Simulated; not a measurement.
# N on W(110): change of the work function, part 2 of 4

Wanted: Δφ(θ) for N/W(110), starting from the hollow site.

Plane-wave DFT, PBE, built-in PAW.

So far, work function, upper face (eV): step 2 (the clean slab) 4.84.

## 3. The covered slab, k-mesh 4×4×1, coverage 0.111 ML

System of this step: W36N (N/W(110)). The cell holds 37 atoms: 36 W and 1 N. Its edges and angles: a = 8.210 Å, b = 8.210 Å, c = 26.557 Å, α = 90.0°, β = 90.0°, γ = 70.5°. Vacuum lies along c.

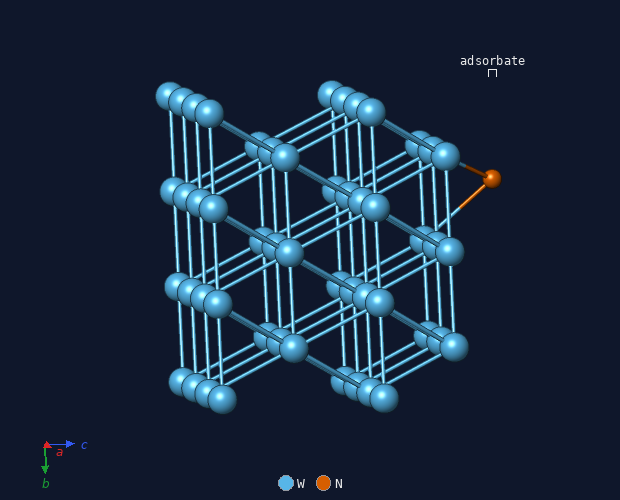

The cell of this step (tungsten blue, nitrogen orange). Some periodic images of atoms are drawn too.

The clean slab as it ended is repeated in the plane and the adsorbate is set on one face; the cell's size fixes the coverage, and the k-mesh shrinks with it to keep the sampling density about even. Adsorbate and upper layers relax, since the dipole depends on the height.

File input.yaml:

```yaml
crystal:
  lattice:
    - [6.7033722855, -4.74, 0.0]
    - [6.7033722855, 4.74, 0.0]
    - [0.0, 0.0, 26.5566077499]
  atoms:
    - { symbol: W, position: [0.0, 0.0, 0.3388987059] }
    - { symbol: W, position: [0.1666666667, 0.1666666667, 0.4230381205] }
    - { symbol: W, position: [0.0, 0.0, 0.5086038405] }
    - { symbol: W, position: [0.1666666667, 0.1666666667, 0.5911508627] }
    - { symbol: W, position: [0.0, 0.3333333333, 0.3388987059] }
    - { symbol: W, position: [0.1666666667, 0.5, 0.4230381205] }
    - { symbol: W, position: [0.0, 0.3333333333, 0.5086038405] }
    - { symbol: W, position: [0.1666666667, 0.5, 0.5911508627] }
    - { symbol: W, position: [0.0, 0.6666666667, 0.3388987059] }
    - { symbol: W, position: [0.1666666667, 0.8333333333, 0.4230381205] }
    - { symbol: W, position: [0.0, 0.6666666667, 0.5086038405] }
    - { symbol: W, position: [0.1666666667, 0.8333333333, 0.5911508627] }
    - { symbol: W, position: [0.3333333333, 0.0, 0.3388987059] }
    - { symbol: W, position: [0.5, 0.1666666667, 0.4230381205] }
    - { symbol: W, position: [0.3333333333, 0.0, 0.5086038405] }
    - { symbol: W, position: [0.5, 0.1666666667, 0.5911508627] }
    - { symbol: W, position: [0.3333333333, 0.3333333333, 0.3388987059] }
    - { symbol: W, position: [0.5, 0.5, 0.4230381205] }
    - { symbol: W, position: [0.3333333333, 0.3333333333, 0.5086038405] }
    - { symbol: W, position: [0.5, 0.5, 0.5911508627] }
    - { symbol: W, position: [0.3333333333, 0.6666666667, 0.3388987059] }
    - { symbol: W, position: [0.5, 0.8333333333, 0.4230381205] }
    - { symbol: W, position: [0.3333333333, 0.6666666667, 0.5086038405] }
    - { symbol: W, position: [0.5, 0.8333333333, 0.5911508627] }
    - { symbol: W, position: [0.6666666667, 0.0, 0.3388987059] }
    - { symbol: W, position: [0.8333333333, 0.1666666667, 0.4230381205] }
    - { symbol: W, position: [0.6666666667, 0.0, 0.5086038405] }
    - { symbol: W, position: [0.8333333333, 0.1666666667, 0.5911508627] }
    - { symbol: W, position: [0.6666666667, 0.3333333333, 0.3388987059] }
    - { symbol: W, position: [0.8333333333, 0.5, 0.4230381205] }
    - { symbol: W, position: [0.6666666667, 0.3333333333, 0.5086038405] }
    - { symbol: W, position: [0.8333333333, 0.5, 0.5911508627] }
    - { symbol: W, position: [0.6666666667, 0.6666666667, 0.3388987059] }
    - { symbol: W, position: [0.8333333333, 0.8333333333, 0.4230381205] }
    - { symbol: W, position: [0.6666666667, 0.6666666667, 0.5086038405] }
    - { symbol: W, position: [0.8333333333, 0.8333333333, 0.5911508627] }
    - { symbol: "N", position: [0.28, 0.28, 0.6611012941] }
kpoints:
  mp_grid: { grid: [4, 4, 1] }
hamiltonian:
  xc: pbe
scf:
  occupations: { method: fermi_dirac, width: 0.1 }
  convergence: { dr2_threshold: 1.0e-08 }
efield:
  axis: 3
  dipole_correction: true
  ramp_position: 0.97
  ramp_width: 0.06
relax:
  f_tol: 0.02
  max_steps: 60
  constraints:
    - { sites: [0, 1, 4, 5, 8, 9, 12, 13, 16, 17, 20, 21, 24, 25, 28, 29, 32, 33] }
output:
  write_potential: true
  write_density: true
  volumetric_format: npy
```

Started as:

```sh
$ dft run input.yaml --threads 4 --pin off --max-ram 16384MiB --backend cpu --events-out ev --progress --plain --runs-dir out
```

Numbers of over 12 decimals in the logs are rounded to 6 here.

The log of the run:

```text
[...]
Crystal: 37 atoms, lattice volume = 1687.618 Å³
Basis set: ecut = 420 eV, 33033 PW (Γ), exchange–correlation on 120×120×360 points (8 copies of the dense FFT grid, shifted against one another)
Bands: 306, of which v1, the nominal top of the filled ones, is band 255 counted from 1 (254 counted from 0)
Symmetry: 2 space group operations
[...]
k-points: 7 of 16 (time reversal used)
[...]
SCF iter   1: F=—  HF=-374211.835429 eV  |F-HF|=—  |Δ(HF+E_count)|=         —  Δρ=9.34e-3  dr2=1.77e1  ethr=1.77e-3  p=-0.184 e·Å  D=-1.97e-2 V/Å  ΔV_dip=0.52 eV  dr2_dipole=3.02e-2  V_vac-E_F(+/−)=5.56/5.04 eV  ⟨swp⟩=11.1  Hψ=11277  notcnv=0
[...]
SCF iter  11: F=-374211.031071 eV  HF=-374211.031071 eV  |F-HF|=2.56e-9  |Δ(HF+E_count)|=   8.73e-9  Δρ=1.74e-7  dr2=9.89e-10  ethr=1.96e-12  p=-0.193 e·Å  D=-2.07e-2 V/Å  ΔV_dip=0.55 eV  dr2_dipole=1.50e-12  V_vac-E_F(+/−)=5.46/4.91 eV  ⟨swp⟩=11.1  Hψ=14784  notcnv=0
SCF 1 converged in 11 iterations: F = -374211.031071 eV  dr2 = 9.89e-10
[...]
relax step   1: F+E_penalty+E_count = -374211.03107114 eV  Δ(F+E_penalty+E_count) = +0.000e0 eV  max|allowed force component| = 5.579e0 eV/Å  Δτ_max = 0.0000 Å  (11 SCF iters, accepted)
[...]
SCF iter   9: F=-374212.508617 eV  HF=-374212.508617 eV  |F-HF|=4.41e-8  |Δ(HF+E_count)|=   1.84e-7  Δρ=5.55e-7  dr2=8.26e-9  ethr=1.96e-12  p=-0.136 e·Å  D=-1.46e-2 V/Å  ΔV_dip=0.39 eV  dr2_dipole=1.47e-11  V_vac-E_F(+/−)=5.30/4.91 eV  ⟨swp⟩=9.3  Hψ=16675  notcnv=0
SCF 2 converged in 9 iterations: F = -374212.508617 eV  dr2 = 8.26e-9
relax step   2: F+E_penalty+E_count = -374212.50861666 eV  Δ(F+E_penalty+E_count) = -1.478e0 eV  max|allowed force component| = 4.852e0 eV/Å  Δτ_max = 0.1949 Å  (9 SCF iters, accepted)
SCF iter   1: F=—  HF=-374213.518690 eV  |F-HF|=—  |Δ(HF+E_count)|=         —  Δρ=5.01e-3  dr2=4.21e-1  ethr=1.24e-3  p=-0.136 e·Å  D=-1.46e-2 V/Å  ΔV_dip=0.39 eV  dr2_dipole=1.87e-4  V_vac-E_F(+/−)=5.30/4.91 eV  ⟨swp⟩=5.6  Hψ=4380  notcnv=0
[...]
SCF iter   9: F=-374213.417420 eV  HF=-374213.417420 eV  |F-HF|=1.37e-8  |Δ(HF+E_count)|=   8.05e-8  Δρ=4.91e-7  dr2=7.80e-9  ethr=1.96e-12  p=-0.069 e·Å  D=-7.42e-3 V/Å  ΔV_dip=0.20 eV  dr2_dipole=3.61e-10  V_vac-E_F(+/−)=5.10/4.91 eV  ⟨swp⟩=9.6  Hψ=17767  notcnv=0
SCF 3 converged in 9 iterations: F = -374213.417420 eV  dr2 = 7.80e-9
[...]
relax step   3: F+E_penalty+E_count = -374213.41742032 eV  Δ(F+E_penalty+E_count) = -9.088e-1 eV  max|allowed force component| = 2.635e0 eV/Å  Δτ_max = 0.1950 Å  (9 SCF iters, accepted)
[...]
relax step   4: F+E_penalty+E_count = -374213.79998162 eV  Δ(F+E_penalty+E_count) = -3.826e-1 eV  max|allowed force component| = 8.836e-1 eV/Å  Δτ_max = 0.1918 Å  (9 SCF iters, accepted)
[...]
relax step   5: F+E_penalty+E_count = -374213.88812495 eV  Δ(F+E_penalty+E_count) = -8.814e-2 eV  max|allowed force component| = 4.439e-1 eV/Å  Δτ_max = 0.1985 Å  (9 SCF iters, accepted)
[...]
relax step   6: F+E_penalty+E_count = -374213.90112930 eV  Δ(F+E_penalty+E_count) = -1.300e-2 eV  max|allowed force component| = 7.650e-1 eV/Å  Δτ_max = 0.2000 Å  (10 SCF iters, accepted)
[...]
relax step   7: F+E_penalty+E_count = -374213.92793899 eV  Δ(F+E_penalty+E_count) = -2.681e-2 eV  max|allowed force component| = 1.036e-1 eV/Å  Δτ_max = 0.1043 Å  (8 SCF iters, accepted)
[...]
relax step   8: F+E_penalty+E_count = -374213.93096698 eV  Δ(F+E_penalty+E_count) = -3.028e-3 eV  max|allowed force component| = 4.954e-2 eV/Å  Δτ_max = 0.0443 Å  (8 SCF iters, accepted)
SCF iter   1: F=—  HF=-374213.930393 eV  |F-HF|=—  |Δ(HF+E_count)|=         —  Δρ=2.11e-4  dr2=9.42e-4  ethr=1.79e-6  p=-0.009 e·Å  D=-9.20e-4 V/Å  ΔV_dip=0.02 eV  dr2_dipole=4.33e-5  V_vac-E_F(+/−)=4.92/4.90 eV  ⟨swp⟩=2.9  Hψ=3387  notcnv=0
[...]
SCF iter   7: F=-374213.931513 eV  HF=-374213.931513 eV  |F-HF|=1.22e-8  |Δ(HF+E_count)|=   3.82e-8  Δρ=2.30e-7  dr2=1.23e-9  ethr=1.96e-12  p=-0.010 e·Å  D=-1.03e-3 V/Å  ΔV_dip=0.03 eV  dr2_dipole=3.32e-12  V_vac-E_F(+/−)=4.92/4.90 eV  ⟨swp⟩=11.9  Hψ=15769  notcnv=0
SCF 9 converged in 7 iterations: F = -374213.931513 eV  dr2 = 1.23e-9
relax step   9: F+E_penalty+E_count = -374213.93151299 eV  Δ(F+E_penalty+E_count) = -5.460e-4 eV  max|allowed force component| = 1.041e-2 eV/Å  Δτ_max = 0.0056 Å  (7 SCF iters, accepted)
NSCF: frozen V_eff on 7 k-points
[...]
SCF converged after 7 iterations
Free energy (F): -374213.931513 eV
[...]
Internal energy: -374213.081512 eV  (E = F + TS)
E sigma→0 (E₀):  -374213.506512 eV
Entropy (-TS):   -0.850001 eV (-22.973 meV/atom)
Fermi energy:    4.529408 eV
Dipole field:    D = -0.001029 V/Å  (p = -0.009598 e·Å, saw-weighted, corrected)
Work function:   Φ+ = 4.9234 eV   Φ− = 4.8961 eV
[...]
--- Forces (eV/Å), atoms counted from 1 ---
  atom   1  W     -0.03683436     0.00000000     0.43189923
  atom   2  W      0.02657361     0.00000000    -0.26473782
  atom   3  W      0.00143257     0.00000000    -0.00056726
  atom   4  W      0.00475867     0.00000000     0.00086420
  atom   5  W      0.03853281    -0.06364490     0.33952565
  atom   6  W      0.01266421     0.06238781    -0.45682633
  atom   7  W      0.00220011    -0.00073345     0.00122968
  atom   8  W     -0.01041373    -0.00206441     0.00413002
  atom   9  W     -0.00396234    -0.07934978     0.35087907
  atom  10  W      0.08035231    -0.00102183    -0.39972210
  atom  11  W     -0.00071345    -0.00084586    -0.00195700
  atom  12  W      0.00301554     0.00227049    -0.00083399
  atom  13  W      0.03853281     0.06364490     0.33952565
  atom  14  W      0.01266421    -0.06238781    -0.45682633
  atom  15  W      0.00220011     0.00073345     0.00122968
  atom  16  W     -0.01041373     0.00206441     0.00413002
  atom  17  W      0.00233557     0.00000000     0.37387275
  atom  18  W     -0.01436175     0.00000000    -0.25085128
  atom  19  W      0.00138175     0.00000000    -0.00098239
  atom  20  W     -0.00113016     0.00000000     0.00541816
  atom  21  W     -0.03055555    -0.02936362     0.33902554
  atom  22  W     -0.09468378    -0.01907348    -0.36871519
  atom  23  W     -0.00120728    -0.00025643    -0.00297136
  atom  24  W      0.00516329    -0.00184400    -0.00135360
  atom  25  W     -0.00396234     0.07934978     0.35087907
  atom  26  W      0.08035231     0.00102183    -0.39972210
  atom  27  W     -0.00071345     0.00084586    -0.00195700
  atom  28  W      0.00301554    -0.00227049    -0.00083399
  atom  29  W     -0.03055555     0.02936362     0.33902554
  atom  30  W     -0.09468378     0.01907348    -0.36871519
  atom  31  W     -0.00120728     0.00025643    -0.00297136
  atom  32  W      0.00516329     0.00184400    -0.00135360
  atom  33  W      0.02440061     0.00000000     0.42790366
  atom  34  W     -0.00817769     0.00000000    -0.32713633
  atom  35  W     -0.00030757     0.00000000     0.00185922
  atom  36  W      0.00027753     0.00000000     0.00028551
  atom  37  N     -0.00113576     0.00000000    -0.00263890
  max |Σ_I F_I| component: 9.50e-6 eV/Å
--- Band table (eV; the first three rows and the last of 7) ---
  k-point 0: bands = [... 251 lower, 4.3190, 4.3270, 4.4220, 4.5077, 4.9641, 5.0078, 5.0949, 5.2258, ... 47 higher]
  k-point 1: bands = [... 251 lower, 4.3955, 4.5216, 4.5780, 4.6189, 4.6673, 4.7252, 4.7923, 4.8912, ... 47 higher]
  k-point 2: bands = [... 251 lower, 4.5160, 4.5360, 4.5777, 4.6645, 4.6966, 4.7255, 4.7756, 4.9009, ... 47 higher]
  k-point 6: bands = [... 251 lower, 3.9169, 4.0386, 4.1210, 4.3175, 4.3499, 4.3729, 4.4931, 4.6079, ... 47 higher]
--- Relaxed structure (9 steps of the walk, 9 accepted, 0 SCFs on fresh bases) ---
  F+E_penalty+E_count = -374213.93151299 eV   max|allowed force component| = 1.041e-2 eV/Å
  atoms:
    - { symbol: W, position: [0.0, 0.0, 0.338899] }
    - { symbol: W, position: [0.1666666667, 0.1666666667, 0.4230381205] }
    - { symbol: W, position: [0.000919825, 0.000919825, 0.508712] }
    - { symbol: W, position: [0.165730, 0.165730, 0.592792] }
    - { symbol: W, position: [-2.7755575615628914e-17, 0.333333, 0.338899] }
    - { symbol: W, position: [0.166667, 0.5, 0.4230381205] }
    - { symbol: W, position: [0.000485866, 0.334310, 0.508764] }
    - { symbol: W, position: [0.166503, 0.500983, 0.593172] }
    - { symbol: W, position: [0.0, 0.6666666667, 0.338899] }
    - { symbol: W, position: [0.166667, 0.8333333333, 0.4230381205] }
    - { symbol: W, position: [-0.0012496, 0.668783, 0.507838] }
    - { symbol: W, position: [0.167286, 0.834743, 0.591225] }
    - { symbol: W, position: [0.333333, -2.7755575615628914e-17, 0.338899] }
    - { symbol: W, position: [0.5, 0.166667, 0.4230381205] }
    - { symbol: W, position: [0.334310, 0.000485866, 0.508764] }
    - { symbol: W, position: [0.500983, 0.166503, 0.593172] }
    - { symbol: W, position: [0.3333333333, 0.3333333333, 0.338899] }
    - { symbol: W, position: [0.5, 0.5, 0.4230381205] }
    - { symbol: W, position: [0.333492, 0.333492, 0.508551] }
    - { symbol: W, position: [0.503474, 0.503474, 0.591512] }
    - { symbol: W, position: [0.333333, 0.6666666667, 0.338899] }
    - { symbol: W, position: [0.500000, 0.833333, 0.4230381205] }
    - { symbol: W, position: [0.332132, 0.666867, 0.508839] }
    - { symbol: W, position: [0.500025, 0.832989, 0.590309] }
    - { symbol: W, position: [0.6666666667, 0.0, 0.338899] }
    - { symbol: W, position: [0.8333333333, 0.166667, 0.4230381205] }
    - { symbol: W, position: [0.668783, -0.0012496, 0.507838] }
    - { symbol: W, position: [0.834743, 0.167286, 0.591225] }
    - { symbol: W, position: [0.6666666667, 0.333333, 0.338899] }
    - { symbol: W, position: [0.833333, 0.500000, 0.4230381205] }
    - { symbol: W, position: [0.666867, 0.332132, 0.508839] }
    - { symbol: W, position: [0.832989, 0.500025, 0.590309] }
    - { symbol: W, position: [0.6666666667, 0.6666666667, 0.338899] }
    - { symbol: W, position: [0.8333333333, 0.8333333333, 0.4230381205] }
    - { symbol: W, position: [0.666202, 0.666202, 0.508543] }
    - { symbol: W, position: [0.834592, 0.834592, 0.590300] }
    - { symbol: N, position: [0.304003, 0.304003, 0.635109] }
```

It took 27 min on 4 threads of Arm Neoverse V1, shared host; peak memory 9.3 GiB; 1.8 h of CPU time.

This run has no spin polarisation although its electron count is odd.

Step by step:

| step | energy less that of the first step (eV) | largest force component (eV/Å) |
| --- | --- | --- |
| 1 | 0.0000 | 5.5788 |
| 2 | -1.4775 | 4.8517 |
| 3 | -2.3863 | 2.6348 |
| 4 | -2.7689 | 0.8836 |
| 5 | -2.8571 | 0.4439 |
| 6 | -2.8701 | 0.7650 |
| 7 | -2.8969 | 0.1036 |
| 8 | -2.8999 | 0.0495 |
| 9 | -2.9004 | 0.0104 |

The run keeps the 2 symmetry operations that it works with, so distortions that break them were not tested.

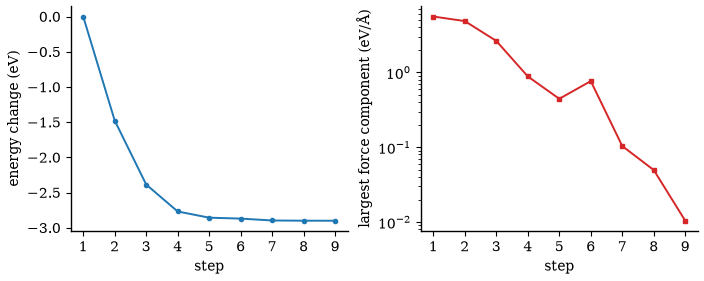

Energy and largest force along the relaxation.

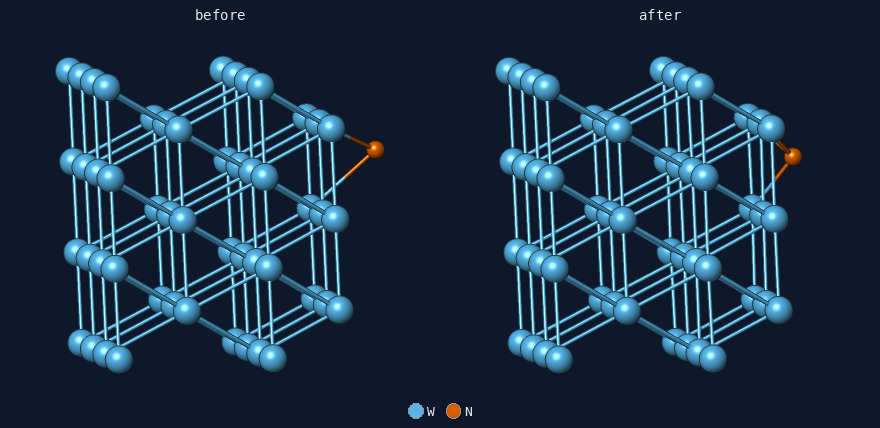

Before and after, at one scale.

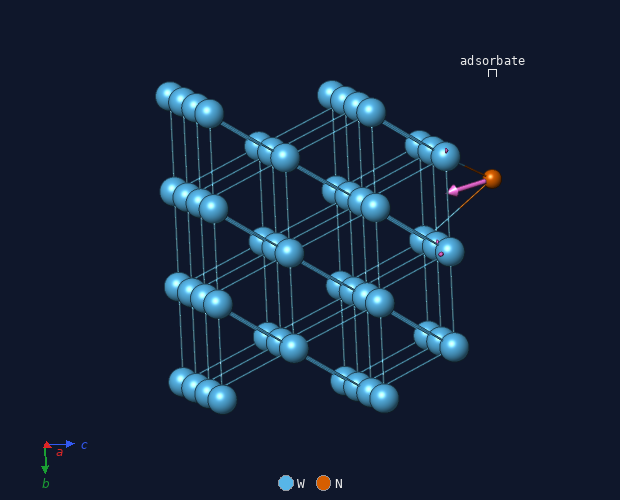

Displacements in the relaxation, exaggerated; the longest in the cell stands for 0.76 Å. Some periodic images of atoms are drawn too.

The atoms that moved most (Å):

| atom | dx | dy | dz | length |
| --- | --- | --- | --- | --- |
| N37 | 0.322 | 0.000 | -0.690 | 0.762 |
| W8 | 0.005 | 0.005 | 0.054 | 0.054 |
| W16 | 0.005 | -0.005 | 0.054 | 0.054 |
| W20 | 0.047 | 0.000 | 0.010 | 0.048 |
| W4 | -0.013 | 0.000 | 0.044 | 0.045 |
| W36 | 0.017 | 0.000 | -0.023 | 0.028 |
| W11 | 0.006 | 0.016 | -0.020 | 0.026 |
| W27 | 0.006 | -0.016 | -0.020 | 0.026 |

Final coordinates:

```xyz
37
Lattice="6.7034 -4.7400 0.0000 6.7034 4.7400 0.0000 0.0000 0.0000 26.5566" Properties=species:S:1:pos:R:3
W     0.0000    0.0000    9.0000
W     2.2345    0.0000   11.2345
W     0.0123    0.0000   13.5097
W     2.2219    0.0000   15.7425
W     2.2345    1.5800    9.0000
W     4.4689    1.5800   11.2345
W     2.2443    1.5823   13.5111
W     4.4744    1.5854   15.7526
W     4.4689    3.1600    9.0000
W     6.7034    3.1600   11.2345
W     4.4747    3.1760   13.4865
W     6.7170    3.1637   15.7009
W     2.2345   -1.5800    9.0000
W     4.4689   -1.5800   11.2345
W     2.2443   -1.5823   13.5111
W     4.4744   -1.5854   15.7526
W     4.4689    0.0000    9.0000
W     6.7034    0.0000   11.2345
W     4.4710    0.0000   13.5054
W     6.7499    0.0000   15.7085
W     6.7034    1.5800    9.0000
W     8.9378    1.5800   11.2345
W     6.6967    1.5866   13.5130
W     8.9357    1.5782   15.6766
W     4.4689   -3.1600    9.0000
W     6.7034   -3.1600   11.2345
W     4.4747   -3.1760   13.4865
W     6.7170   -3.1637   15.7009
W     6.7034   -1.5800    9.0000
W     8.9378   -1.5800   11.2345
W     6.6967   -1.5866   13.5130
W     8.9357   -1.5782   15.6766
W     8.9378    0.0000    9.0000
W    11.1723    0.0000   11.2345
W     8.9316    0.0000   13.5052
W    11.1892    0.0000   15.6764
N     4.0757    0.0000   16.8663
```

Numbers from this step:

| Item | Value |
| --- | --- |
| energy at zero smearing | -374213.5065 eV |
| work function, upper face | 4.923 eV |
| work function, lower face | 4.896 eV |
| dipole along the normal | -0.009598 e·Å |
| step between the vacuum levels | 0.02733 eV |

Running mean over 2.234 Å of the planar mean; the ramp of the sawtooth is left out. Electron's electrostatic potential energy less the Fermi level against z:

| z (Å) | electron's electrostatic potential energy less the Fermi level (eV) |
| --- | --- |
| 4 | 4.90 |
| 5 | 4.88 |
| 6 | 4.75 |
| 7 | 3.27 |
| 8 | -5.76 |
| 9 | -12.2 |
| 10 | -12.6 |
| 11 | -12.7 |
| 12 | -12.5 |
| 13 | -12.6 |
| 14 | -12.9 |
| 15 | -12.8 |
| 16 | -11.9 |
| 17 | -2.89 |
| 18 | 3.87 |
| 19 | 4.85 |
| 20 | 4.92 |
| 21 | 4.92 |
| 22 | 4.92 |
| 23 | 4.92 |

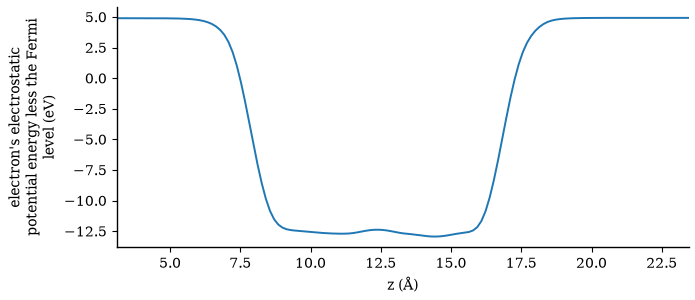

Electron's electrostatic potential energy less the Fermi level against z.

The relaxation took 9 steps and lowered the energy by 2.9 eV; the largest force on the free atoms ends at 0.010 eV/Å.

The covered face has 4.92 eV, +0.08 eV against the clean one; the bare back face has moved by -0.00 eV, a measure of how thin the slab is.

(Continued in part 3 of 4.)

[Logs are printed without paths, hosts, clocks, repeated set-up lines and the standing remarks that a program may print on its own settings, such as how far it seeks lower states.]

[Hosts, paths, dates, database ids (printed as entryN), source tags and the programs' standing remarks are cut or masked in the printed files.]

[Maps of the electrostatic potential energy from the program leave out the sawtooth potential of an applied field or a dipole correction, so their vacuum need not be flat; planar profiles and work functions include it.]
